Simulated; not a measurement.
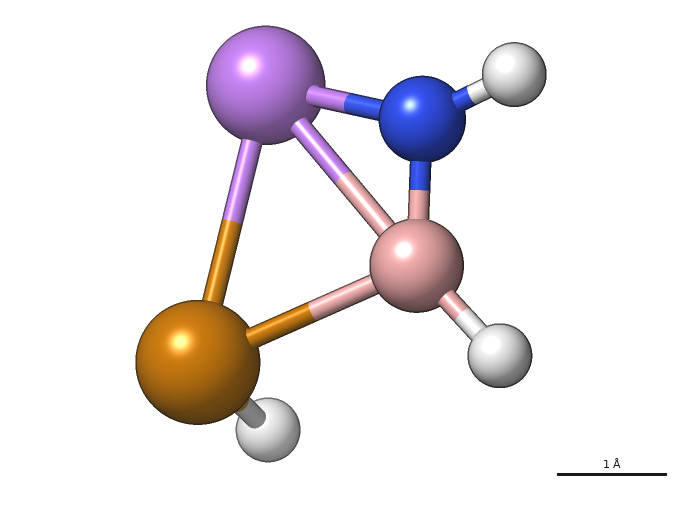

Rendered structure (ball-and-stick style). Colours: lithium purple, tellurium orange, nitrogen blue, boron pink, hydrogen white.

The geometry was computed by an optimisation with PBE0-D4/def2-TZVP. No frequency run is at hand to confirm it as a minimum.

### What is the molecular formula?

BH₃LiNTe, 7 atoms: 1 boron, 3 hydrogen, 1 lithium, 1 nitrogen and 1 tellurium.

### Count the bonded pairs by element.

1 Li–Te, 1 N–H, 1 B–Li, 1 B–N, 1 Li–N, 1 Te–H, 1 B–Te, 1 B–H. Sticks follow a distance rule.

### Which point group does it belong to?

C1.

Run time: the PBE0-D4/def2-TZVP run behind this (7 atoms in its input) needed 30 s of wall time on 2 threads of Arm Neoverse V2. The host was shared, so the time is rough. The program was a development build.
